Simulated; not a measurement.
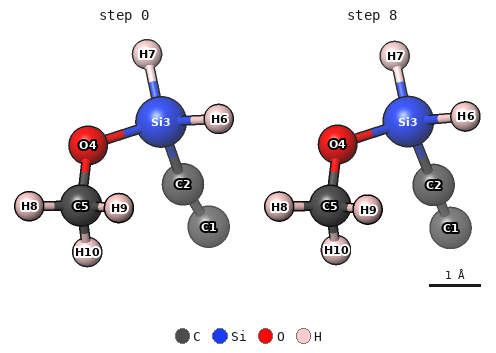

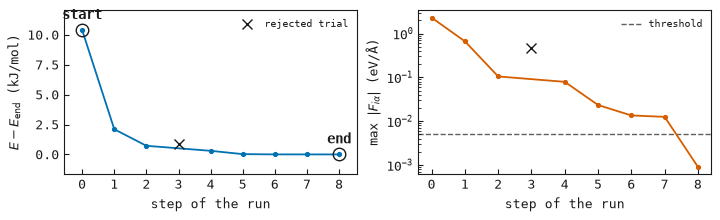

First and last geometry of a relaxation of C3H5OSi (multiplicity 2), with the history of the run. A ball-and-stick model, seen from a free direction.

The start comes from PBE-D4/def2-SVP.

These are results of UKS PBE0-D4/def2-TZVP, not measurements. Set-up: force threshold 0.005 eV/Å; at most 150 steps.

**What do the curves and the structures tell?**

It converged. The energy falls by 10.4 kJ/mol in 7 accepted moves (8 points after the start). Largest force component: 2.3 eV/Å at the start, 0.00091 eV/Å at the end. The line search rejected the trial step at point 3 of the run, counted from 0. The atom that moves furthest after the best rigid fit is C1 (0.13 Å). Largest moves by element: C 0.13 Å, H 0.07 Å, O 0.04 Å, Si 0.03 Å. Among the contacts that change: Si3–O4 1.677 → 1.632 Å, C1–C2 1.245 → 1.213 Å, Si3–H6 1.504 → 1.485 Å, C5–H10 1.114 → 1.095 Å. Bond angles that change, for instance: C1–C2–Si3 168.9° → 178.5°.

Cost: the PBE0-D4/def2-TZVP relaxation behind this (10 atoms in its input) needed 97 s of wall time on 4 threads (processor not recorded). The program was a development build.
